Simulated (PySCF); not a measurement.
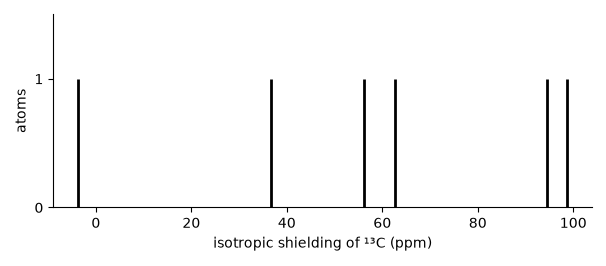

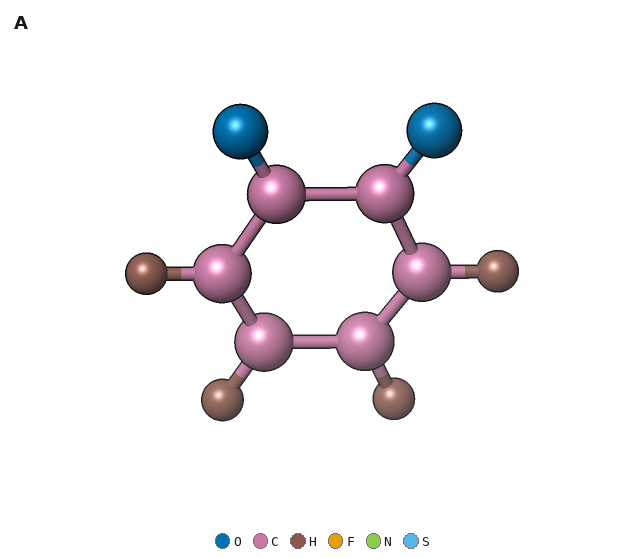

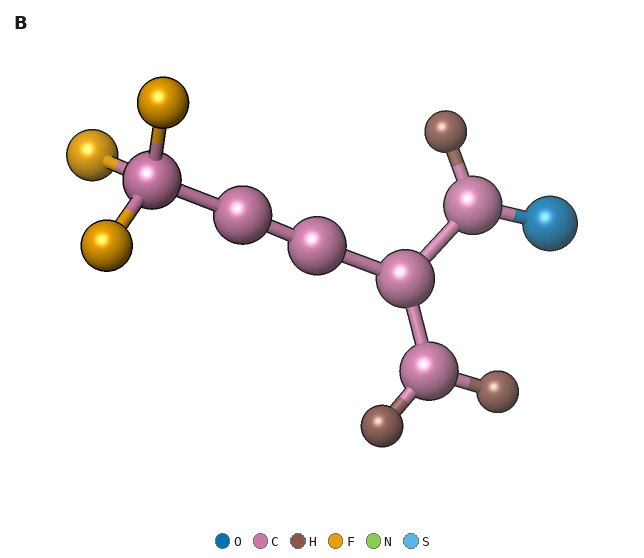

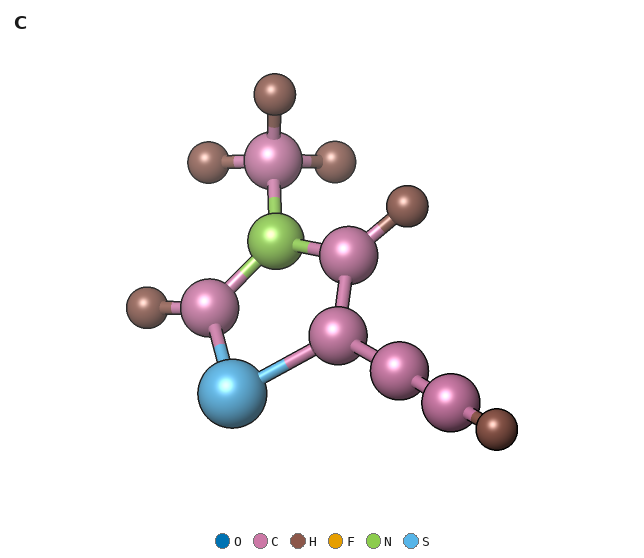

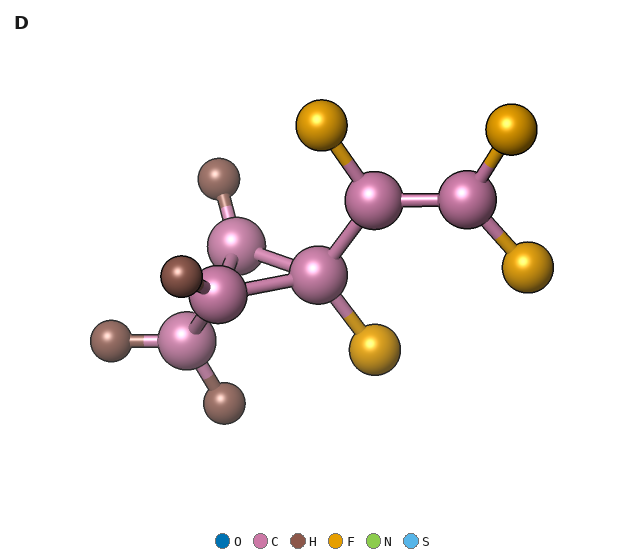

The sticks are computed shieldings of one of the molecules, for one fixed geometry (GFN2-xTB) with near-equal lines merged to their mean. Low shielding means a high chemical shift. Method: GIAO PBE0/pcSseg-1 NMR shielding, non-relativistic, gas phase (PySCF 2.14.0).

**Match the spectrum to a structure.**

B, `C=C(C#CC(F)(F)F)C=O`. Its 6 C atoms give lines at −3.8, 36.7, 56.1, 62.6, 94.5, 98.8 ppm.

Cost: 4 timed runs behind this (PBE0/pcSseg-1 NMR shielding; inputs of 12 to 14 atoms) took 16 to 26 s of wall time each, on one thread of Arm Neoverse V1. The hosts were shared with other jobs.
